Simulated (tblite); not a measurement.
# Run report: C$_{4}$H$_{3}$FN$_{2}$Si, geometry relaxation

C$_{4}$H$_{3}$FN$_{2}$Si, computed with GFN2-xTB geometry optimisation, gas phase (tblite 0.8.0).

It belongs to a series of runs on one base structure; here: SiH2 inserted into a C-C bond.

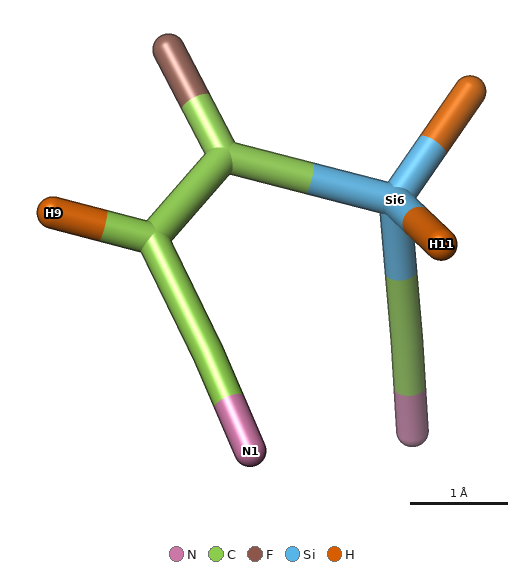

Fig. 1: The structure as given in the input (stick view, seen at a tilt; atoms are numbered from 1 in the order of the input). Bond lengths as drawn: C–C 1.34 to 1.44 Å, C–F 1.34 Å, C–H 1.07 Å, C–N 1.17 Å, C–Si 1.82 to 1.85 Å and H–Si 1.46 to 1.48 Å.

## The input
```
{"job": {"kind": "relax", "xc": "GFN2-xTB", "basis": "xTB"}, "charge": 0, "multiplicity": 1}
N      0.725500    -2.351400    -1.011700
C      1.083800    -1.298400    -0.637700
C      1.566000    -0.041400    -0.141000
C      0.713700     0.958600     0.108400
F      1.194400     2.118600     0.576000
Si    -1.082400     0.624100    -0.171700
C     -1.707400    -0.591600     1.037200
N     -2.088500    -1.362100     1.828100
H      2.608500     0.157800     0.026800
H     -1.874400     1.854800    -0.160200
H     -1.133700    -0.066300    -1.480200
```

The first line tells a small driver script what to run in tblite; the rest is the geometry in Å.

Run as:
```bash
OMP_NUM_THREADS=1 python <driver script> task.json out
```

## The program's output
```
step      E/eV     max force
  0    -605.66297    3.663
  1    -605.29502   11.173
  2    -605.81627    0.944
  3    -605.83204    1.651
  4    -605.87393    0.650
  5    -605.89855    0.455
  6    -605.91048    0.370
  7    -605.91565    0.244
  8    -605.92276    0.275
  9    -605.93151    0.355
 10    -605.93838    0.280
 11    -605.94266    0.148
 12    -605.94557    0.149
 13    -605.94912    0.217
 14    -605.95428    0.288
 15    -605.95984    0.247
 16    -605.96476    0.187
 17    -605.96975    0.238
 18    -605.97408    0.216
 19    -605.97611    0.122
 20    -605.97678    0.080
 21    -605.97726    0.077
 22    -605.97804    0.129
 23    -605.97905    0.146
 24    -605.98015    0.100
 25    -605.98098    0.070
 26    -605.98160    0.068
 27    -605.98214    0.091
 28    -605.98256    0.075
 29    -605.98286    0.043
 30    -605.98308    0.043
 31    -605.98329    0.054
 32    -605.98349    0.056
 33    -605.98361    0.030
 34    -605.98366    0.017
 35    -605.98370    0.019
 36    -605.98375    0.022
 37    -605.98380    0.023
 38    -605.98385    0.024
 39    -605.98388    0.015
 40    -605.98389    0.015
 41    -605.98391    0.015
 42    -605.98393    0.019
 43    -605.98395    0.017
 44    -605.98397    0.011
 45    -605.98399    0.011
 46    -605.98401    0.020
 47    -605.98404    0.031
 48    -605.98408    0.032
 49    -605.98412    0.019
 50    -605.98414    0.014
 51    -605.98416    0.014
 52    -605.98419    0.027
 53    -605.98424    0.039
 54    -605.98430    0.036
 55    -605.98433    0.019
 56    -605.98434    0.008
```

## Trajectory as extended XYZ (Å, eV, eV/Å), 20 of the 57 frames kept, from step=0 to step=56
```
11
Properties=species:S:1:pos:R:3:forces:R:3 step=0 energy=-605.66297
N     0.7255   -2.3514   -1.0117    0.9990   2.9130   0.9800
C     1.0838   -1.2984   -0.6377   -0.1800  -1.8560  -0.4270
C     1.5660   -0.0414   -0.1410   -0.2380  -0.4820  -0.3220
C     0.7137    0.9586    0.1084    0.5940  -0.3620   0.2170
F     1.1944    2.1186    0.5760   -0.0890   0.0170  -0.0310
Si   -1.0824    0.6241   -0.1717   -1.2000   0.6930  -1.4170
C    -1.7074   -0.5916    1.0372   -1.0670  -2.3200   2.6260
N    -2.0885   -1.3621    1.8281    0.8400   1.7790  -1.8510
H     2.6085    0.1578    0.0268    0.3880  -0.5090  -0.1280
H    -1.8744    1.8548   -0.1602    0.0490  -0.0520   0.1490
H    -1.1337   -0.0663   -1.4802   -0.0970   0.1790   0.2040
11
Properties=species:S:1:pos:R:3:forces:R:3 step=3 energy=-605.83204
N     0.7345   -2.3262   -1.0046    0.5500   1.4750   0.4990
C     1.1006   -1.2916   -0.6277   -0.1160  -1.2360  -0.3110
C     1.5687   -0.0524   -0.1481    0.2010   0.3000   0.0900
C     0.7190    0.9465    0.1133   -0.1280  -0.2470   0.0570
F     1.1922    2.1175    0.5746   -0.1040  -0.1750  -0.0800
Si   -1.1130    0.6364   -0.2028   -0.3670  -0.0230  -0.1770
C    -1.7115   -0.6036    1.0580    0.2630   0.5350  -0.3570
N    -2.0878   -1.3586    1.8237   -0.2300  -0.4510   0.4600
H     2.6172    0.1386    0.0214    0.2540  -0.4530  -0.1260
H    -1.8766    1.8586   -0.1552   -0.1750   0.2760   0.1230
H    -1.1379   -0.0625   -1.4784   -0.1490  -0.0030  -0.1780
11
Properties=species:S:1:pos:R:3:forces:R:3 step=6 energy=-605.91048
N     0.7532   -2.2871   -0.9953   -0.0280  -0.3490  -0.1200
C     1.1442   -1.2839   -0.6069    0.0910   0.1090   0.0330
C     1.5924   -0.0406   -0.1445   -0.0160   0.0190   0.1240
C     0.7007    0.9202    0.1211    0.1060  -0.1170  -0.0790
F     1.1752    2.0967    0.5650   -0.2300   0.0750   0.0280
Si   -1.1568    0.6419   -0.2285    0.1170   0.0160   0.1360
C    -1.7082   -0.5928    1.0707   -0.0940   0.0490  -0.0250
N    -2.0901   -1.3625    1.8286    0.0900   0.1240  -0.0580
H     2.6516    0.0818    0.0057    0.1730   0.0300   0.0150
H    -1.8977    1.8918   -0.1390   -0.0180   0.0050   0.0660
H    -1.1591   -0.0627   -1.5029   -0.1900   0.0370  -0.1180
11
Properties=species:S:1:pos:R:3:forces:R:3 step=9 energy=-605.93151
N     0.7680   -2.2977   -0.9991    0.2080   0.2660   0.1090
C     1.1620   -1.2921   -0.6050   -0.0830  -0.2910  -0.0890
C     1.6108   -0.0468   -0.1289    0.1210  -0.1410  -0.0520
C     0.7050    0.9055    0.1160    0.0690  -0.0360  -0.0040
F     1.1331    2.0983    0.5648   -0.0780   0.0230   0.0070
Si   -1.1551    0.6461   -0.2253   -0.0300   0.0380  -0.3050
C    -1.7186   -0.5766    1.0662   -0.0430  -0.0270   0.0300
N    -2.0805   -1.3507    1.8280    0.0150   0.0490   0.0220
H     2.6825    0.0686    0.0034   -0.1630   0.0620   0.0480
H    -1.9051    1.9011   -0.1229    0.1170  -0.1270   0.0510
H    -1.1966   -0.0530   -1.5231   -0.1340   0.1840   0.1840
11
Properties=species:S:1:pos:R:3:forces:R:3 step=12 energy=-605.94557
N     0.7918   -2.3065   -1.0014    0.0460  -0.0870  -0.0330
C     1.1785   -1.3037   -0.6030    0.0990   0.0710   0.0550
C     1.6283   -0.0599   -0.1214   -0.0990   0.0780  -0.0590
C     0.7128    0.8890    0.1096   -0.1130  -0.0190  -0.0270
F     1.0931    2.0979    0.5642    0.0910  -0.1130  -0.0340
Si   -1.1533    0.6505   -0.2420   -0.0040  -0.0550   0.0750
C    -1.7291   -0.5627    1.0603    0.0510   0.0070  -0.0490
N    -2.0718   -1.3362    1.8313   -0.0210   0.0410   0.0360
H     2.6953    0.0657    0.0087   -0.0530   0.0390   0.0870
H    -1.8985    1.8974   -0.1045    0.0890   0.0090   0.0370
H    -1.2417   -0.0289   -1.5277   -0.0870   0.0280  -0.0900
11
Properties=species:S:1:pos:R:3:forces:R:3 step=15 energy=-605.95984
N     0.8374   -2.3198   -1.0044    0.0090  -0.2180  -0.0460
C     1.2113   -1.3170   -0.5962    0.0280   0.0710  -0.0700
C     1.6297   -0.0622   -0.1289   -0.0390  -0.0230   0.0790
C     0.6983    0.8687    0.0970    0.0360   0.0380  -0.0460
F     1.0736    2.0740    0.5565    0.0880   0.0620   0.0200
Si   -1.1561    0.6434   -0.2559   -0.0860  -0.0190   0.0750
C    -1.7304   -0.5541    1.0494    0.0080  -0.1260   0.0830
N    -2.0672   -1.3082    1.8420   -0.0310   0.0240   0.0300
H     2.6874    0.0757    0.0368    0.0440   0.0760   0.0560
H    -1.8670    1.8940   -0.0750   -0.0220   0.1970   0.0480
H    -1.3114    0.0081   -1.5472   -0.0360  -0.0830  -0.2300
11
Properties=species:S:1:pos:R:3:forces:R:3 step=18 energy=-605.97408
N     0.8990   -2.3508   -1.0086    0.1210   0.1030   0.0630
C     1.2492   -1.3354   -0.6031   -0.0840  -0.1480  -0.1330
C     1.6291   -0.0702   -0.1275    0.0620  -0.1010   0.0660
C     0.6850    0.8518    0.0761    0.0430   0.0420  -0.0400
F     1.0638    2.0530    0.5493   -0.0090   0.0570  -0.0030
Si   -1.1748    0.6344   -0.2721   -0.0800   0.0880  -0.1710
C    -1.7286   -0.5582    1.0446   -0.0140  -0.0500   0.0240
N    -2.0694   -1.2783    1.8655   -0.0400  -0.0670   0.0820
H     2.6796    0.0974    0.0773   -0.0530   0.0040  -0.0080
H    -1.8309    1.9152   -0.0338    0.0000   0.0410   0.0090
H    -1.3965    0.0437   -1.5936    0.0540   0.0320   0.1120
11
Properties=species:S:1:pos:R:3:forces:R:3 step=21 energy=-605.97726
N     0.9100   -2.3579   -1.0089    0.0480  -0.0500  -0.0330
C     1.2490   -1.3378   -0.6105    0.0210   0.0370   0.0240
C     1.6275   -0.0756   -0.1228   -0.0430   0.0180  -0.0080
C     0.6862    0.8537    0.0699   -0.0270  -0.0070  -0.0230
F     1.0653    2.0549    0.5478   -0.0170  -0.0170  -0.0350
Si   -1.1805    0.6386   -0.2776    0.0090   0.0110   0.0750
C    -1.7292   -0.5638    1.0460   -0.0150   0.0080  -0.0060
N    -2.0722   -1.2790    1.8718    0.0140   0.0200  -0.0320
H     2.6754    0.1009    0.0819   -0.0110  -0.0420   0.0060
H    -1.8279    1.9225   -0.0300   -0.0070   0.0200   0.0010
H    -1.3982    0.0464   -1.5935    0.0290   0.0020   0.0300
11
Properties=species:S:1:pos:R:3:forces:R:3 step=24 energy=-605.98015
N     0.9564   -2.3750   -1.0157    0.0170  -0.0630  -0.0510
C     1.2622   -1.3455   -0.6151    0.0210  -0.0190   0.0380
C     1.6210   -0.0825   -0.1194   -0.0270   0.0230  -0.0560
C     0.6778    0.8476    0.0529   -0.0030   0.0030   0.0540
F     1.0515    2.0482    0.5341    0.0260   0.0480  -0.0130
Si   -1.1892    0.6477   -0.2757   -0.0200  -0.0160   0.0970
C    -1.7350   -0.5627    1.0421   -0.0100   0.0360   0.0270
N    -2.0716   -1.2696    1.8776    0.0110   0.0080  -0.0510
H     2.6661    0.0940    0.0958    0.0100  -0.0100   0.0170
H    -1.8183    1.9369   -0.0145   -0.0230   0.0270   0.0060
H    -1.4154    0.0636   -1.5881   -0.0020  -0.0380  -0.0680
11
Properties=species:S:1:pos:R:3:forces:R:3 step=27 energy=-605.98214
N     0.9836   -2.3864   -1.0239    0.0290   0.0230  -0.0020
C     1.2665   -1.3525   -0.6157   -0.0150  -0.0500  -0.0090
C     1.6130   -0.0840   -0.1231    0.0170  -0.0230   0.0010
C     0.6724    0.8484    0.0507    0.0110   0.0050   0.0460
F     1.0520    2.0515    0.5235    0.0240   0.0150  -0.0080
Si   -1.1973    0.6544   -0.2661    0.0140   0.0220  -0.0870
C    -1.7389   -0.5590    1.0444   -0.0100   0.0510   0.0170
N    -2.0726   -1.2705    1.8762   -0.0190  -0.0560   0.0240
H     2.6586    0.0860    0.1018   -0.0230   0.0200  -0.0140
H    -1.8196    1.9497   -0.0093   -0.0160  -0.0160   0.0030
H    -1.4122    0.0650   -1.5844   -0.0110   0.0080   0.0270
11
Properties=species:S:1:pos:R:3:forces:R:3 step=29 energy=-605.98286
N     0.9905   -2.3901   -1.0280    0.0240   0.0270   0.0100
C     1.2659   -1.3560   -0.6151   -0.0080   0.0010  -0.0110
C     1.6105   -0.0850   -0.1249   -0.0060  -0.0140   0.0400
C     0.6725    0.8496    0.0551   -0.0010  -0.0100  -0.0030
F     1.0551    2.0555    0.5201    0.0250  -0.0300  -0.0060
Si   -1.1979    0.6578   -0.2657    0.0130   0.0060  -0.0230
C    -1.7416   -0.5546    1.0482   -0.0110   0.0220   0.0180
N    -2.0733   -1.2745    1.8741   -0.0030  -0.0050  -0.0160
H     2.6558    0.0846    0.1013   -0.0080   0.0170  -0.0240
H    -1.8232    1.9521   -0.0092   -0.0090  -0.0210  -0.0040
H    -1.4087    0.0633   -1.5819   -0.0150   0.0080   0.0190
11
Properties=species:S:1:pos:R:3:forces:R:3 step=32 energy=-605.98349
N     1.0115   -2.3966   -1.0324    0.0000  -0.0160  -0.0090
C     1.2717   -1.3606   -0.6154    0.0100   0.0180   0.0100
C     1.6077   -0.0896   -0.1213   -0.0070   0.0010   0.0160
C     0.6699    0.8456    0.0540    0.0000  -0.0030  -0.0160
F     1.0560    2.0519    0.5143    0.0210  -0.0100   0.0080
Si   -1.1998    0.6612   -0.2681   -0.0160  -0.0110   0.0520
C    -1.7460   -0.5463    1.0513    0.0020   0.0010  -0.0070
N    -2.0739   -1.2732    1.8728   -0.0040   0.0160  -0.0190
H     2.6516    0.0863    0.1036    0.0180   0.0080  -0.0110
H    -1.8223    1.9541   -0.0031   -0.0120   0.0040  -0.0110
H    -1.4211    0.0698   -1.5817   -0.0110  -0.0090  -0.0130
11
Properties=species:S:1:pos:R:3:forces:R:3 step=35 energy=-605.98370
N     1.0156   -2.3972   -1.0338    0.0000  -0.0020  -0.0040
C     1.2723   -1.3610   -0.6150    0.0080  -0.0100   0.0060
C     1.6067   -0.0907   -0.1189    0.0080   0.0010  -0.0110
C     0.6696    0.8455    0.0540    0.0050   0.0020   0.0020
F     1.0604    2.0507    0.5136    0.0020   0.0000   0.0060
Si   -1.2013    0.6620   -0.2655    0.0060   0.0090  -0.0090
C    -1.7470   -0.5438    1.0526   -0.0010  -0.0110  -0.0050
N    -2.0754   -1.2740    1.8706   -0.0140  -0.0020   0.0090
H     2.6517    0.0870    0.1012    0.0030   0.0050  -0.0030
H    -1.8253    1.9549   -0.0042   -0.0090   0.0040  -0.0080
H    -1.4217    0.0690   -1.5805   -0.0070   0.0040   0.0170
11
Properties=species:S:1:pos:R:3:forces:R:3 step=38 energy=-605.98385
N     1.0155   -2.3972   -1.0351    0.0080   0.0180   0.0140
C     1.2736   -1.3623   -0.6134    0.0000  -0.0070  -0.0150
C     1.6079   -0.0908   -0.1192    0.0050  -0.0020  -0.0100
C     0.6710    0.8459    0.0548    0.0030  -0.0070   0.0080
F     1.0639    2.0503    0.5152   -0.0040  -0.0020  -0.0030
Si   -1.2009    0.6635   -0.2638    0.0070   0.0030  -0.0020
C    -1.7477   -0.5445    1.0524   -0.0030  -0.0060   0.0050
N    -2.0788   -1.2744    1.8698   -0.0080   0.0040  -0.0020
H     2.6536    0.0886    0.0981   -0.0080  -0.0010   0.0000
H    -1.8299    1.9554   -0.0077    0.0020  -0.0030  -0.0030
H    -1.4227    0.0680   -1.5771   -0.0030   0.0020   0.0070
11
Properties=species:S:1:pos:R:3:forces:R:3 step=41 energy=-605.98391
N     1.0231   -2.3997   -1.0356    0.0000  -0.0130   0.0010
C     1.2774   -1.3640   -0.6142    0.0020   0.0130  -0.0070
C     1.6081   -0.0919   -0.1202    0.0000   0.0040  -0.0010
C     0.6706    0.8439    0.0539   -0.0020   0.0000   0.0030
F     1.0633    2.0485    0.5140   -0.0010   0.0010   0.0010
Si   -1.2015    0.6647   -0.2635   -0.0030  -0.0060   0.0070
C    -1.7490   -0.5442    1.0521   -0.0010   0.0060   0.0010
N    -2.0811   -1.2722    1.8706   -0.0090  -0.0010   0.0000
H     2.6526    0.0895    0.0996    0.0080  -0.0010  -0.0020
H    -1.8291    1.9569   -0.0063    0.0040   0.0000   0.0000
H    -1.4290    0.0711   -1.5762    0.0010  -0.0030  -0.0020
11
Properties=species:S:1:pos:R:3:forces:R:3 step=44 energy=-605.98397
N     1.0249   -2.4005   -1.0343    0.0000  -0.0050  -0.0060
C     1.2787   -1.3630   -0.6169    0.0020   0.0000   0.0080
C     1.6092   -0.0913   -0.1219   -0.0010   0.0040  -0.0010
C     0.6711    0.8433    0.0554   -0.0010   0.0060  -0.0090
F     1.0641    2.0483    0.5146   -0.0030  -0.0010   0.0070
Si   -1.2013    0.6645   -0.2617    0.0020  -0.0020  -0.0060
C    -1.7500   -0.5440    1.0531   -0.0050   0.0050   0.0040
N    -2.0856   -1.2721    1.8701   -0.0080  -0.0050   0.0050
H     2.6538    0.0898    0.0979    0.0040   0.0010  -0.0070
H    -1.8297    1.9571   -0.0078    0.0070  -0.0010   0.0040
H    -1.4297    0.0706   -1.5744    0.0040  -0.0020   0.0010
11
Properties=species:S:1:pos:R:3:forces:R:3 step=47 energy=-605.98404
N     1.0236   -2.4001   -1.0332    0.0090   0.0290   0.0050
C     1.2790   -1.3617   -0.6183   -0.0030  -0.0180   0.0020
C     1.6109   -0.0896   -0.1240    0.0030  -0.0070  -0.0050
C     0.6724    0.8443    0.0563    0.0060  -0.0030  -0.0050
F     1.0649    2.0485    0.5177   -0.0040  -0.0010   0.0030
Si   -1.2001    0.6634   -0.2601    0.0000  -0.0010   0.0040
C    -1.7523   -0.5433    1.0554   -0.0070  -0.0050   0.0050
N    -2.0920   -1.2731    1.8693   -0.0010   0.0100  -0.0050
H     2.6568    0.0905    0.0931   -0.0140   0.0030  -0.0070
H    -1.8301    1.9559   -0.0102    0.0080   0.0000   0.0060
H    -1.4276    0.0680   -1.5720    0.0040  -0.0060  -0.0030
11
Properties=species:S:1:pos:R:3:forces:R:3 step=50 energy=-605.98414
N     1.0334   -2.4026   -1.0331    0.0000   0.0020  -0.0040
C     1.2839   -1.3625   -0.6203   -0.0010   0.0000  -0.0010
C     1.6122   -0.0890   -0.1281    0.0010  -0.0030   0.0030
C     0.6726    0.8433    0.0540   -0.0020  -0.0080   0.0110
F     1.0633    2.0463    0.5202   -0.0010  -0.0020  -0.0060
Si   -1.2003    0.6621   -0.2583   -0.0020   0.0000   0.0020
C    -1.7576   -0.5412    1.0585   -0.0020  -0.0040  -0.0080
N    -2.1028   -1.2710    1.8702    0.0000   0.0100   0.0000
H     2.6574    0.0925    0.0892    0.0000   0.0080  -0.0040
H    -1.8254    1.9568   -0.0081    0.0020   0.0040   0.0060
H    -1.4313    0.0678   -1.5702    0.0050  -0.0080   0.0000
11
Properties=species:S:1:pos:R:3:forces:R:3 step=53 energy=-605.98424
N     1.0420   -2.4044   -1.0345   -0.0120  -0.0320  -0.0180
C     1.2877   -1.3633   -0.6222    0.0100   0.0170   0.0050
C     1.6130   -0.0893   -0.1305   -0.0060   0.0090   0.0110
C     0.6721    0.8407    0.0547   -0.0120   0.0030   0.0070
F     1.0621    2.0443    0.5204    0.0000  -0.0010  -0.0040
Si   -1.2012    0.6616   -0.2563    0.0030   0.0040  -0.0160
C    -1.7624   -0.5404    1.0590   -0.0020   0.0040  -0.0070
N    -2.1118   -1.2672    1.8713   -0.0050  -0.0050   0.0130
H     2.6573    0.0961    0.0852    0.0180   0.0040  -0.0030
H    -1.8210    1.9589   -0.0048    0.0000  -0.0020   0.0020
H    -1.4323    0.0657   -1.5682    0.0050   0.0000   0.0090
11
Properties=species:S:1:pos:R:3:forces:R:3 step=56 energy=-605.98434
N     1.0429   -2.4036   -1.0357   -0.0030   0.0000  -0.0050
C     1.2900   -1.3623   -0.6241    0.0080   0.0010  -0.0020
C     1.6156   -0.0877   -0.1330   -0.0010  -0.0010   0.0030
C     0.6727    0.8392    0.0585    0.0000   0.0020  -0.0010
F     1.0618    2.0432    0.5235    0.0000   0.0020  -0.0010
Si   -1.2001    0.6599   -0.2543    0.0010  -0.0020   0.0000
C    -1.7688   -0.5397    1.0603   -0.0030   0.0010   0.0020
N    -2.1245   -1.2645    1.8718   -0.0010   0.0010   0.0050
H     2.6614    0.1010    0.0753   -0.0010  -0.0020   0.0020
H    -1.8181    1.9584   -0.0044   -0.0010  -0.0040  -0.0030
H    -1.4275    0.0588   -1.5639    0.0020   0.0030   0.0000
```

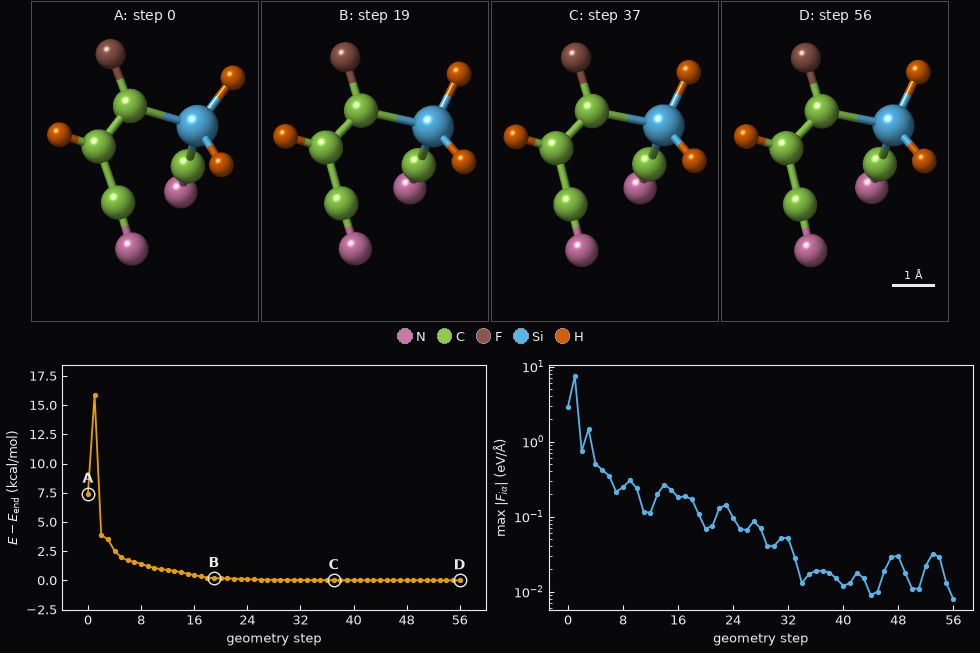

Fig. 2: Frames of the relaxation (ball-and-stick view, seen at a tilt) above the curves, on which the letters mark them (steps are counted from 0).

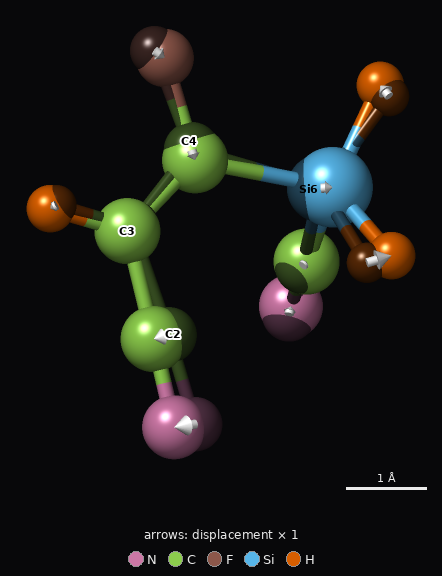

Fig. 3: Start (faint) and end (solid) with the displacements as white arrows, at true length (ball-and-stick view, seen at a tilt). The two geometries are laid on each other by the best rigid fit. H11 moves most after the best rigid fit: 0.33 Å. Largest moves by element: H 0.33 Å, N 0.32 Å, C 0.22 Å, F 0.16 Å, Si 0.15 Å. Distances before and after: C4–Si6 1.848 → 1.907 Å, Si6–C7 1.825 → 1.868 Å, C2–C3 1.435 → 1.404 Å, N1–C2 1.173 → 1.147 Å. Among the angles that change: C3–C4–Si6 117.1° → 127.2°, F5–C4–Si6 123.9° → 115.1°, C4–Si6–C7 110.7° → 104.1°. The energy falls by 7.41 kcal/mol in 56 geometry steps. Largest force component: 2.9 eV/Å at the start, 0.008 eV/Å at the end. (Atoms are counted from 1 in the order of the input.)

## Results in brief

| quantity | value |
| --- | --- |
| outcome | converged |
| total energy | −605.9843 eV |
| hardware | 1 CPU thread, shared host |
| wall time | 0.52 s |
| peak memory | 0.18 GiB |

Hardware used: one thread of Arm Neoverse N1. The machine was shared with other jobs.
